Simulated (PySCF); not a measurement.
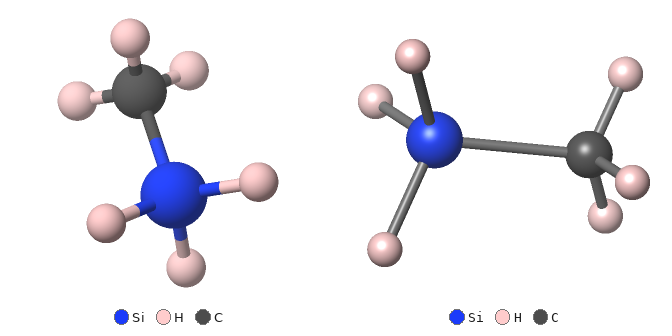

The picture comes from a calculation with PySCF.

The same structure drawn twice, from different directions.

Identify the structure.

Formula CH₆Si. The point group is C3v. Coordination: 1 Si tetrahedral; 1 C tetrahedral.

A run of the PBE0-D4/def2-TZVP relaxation behind this (8 atoms in its input) took 10 s of wall time on 4 threads of Arm Neoverse V2. The host was shared with other jobs.
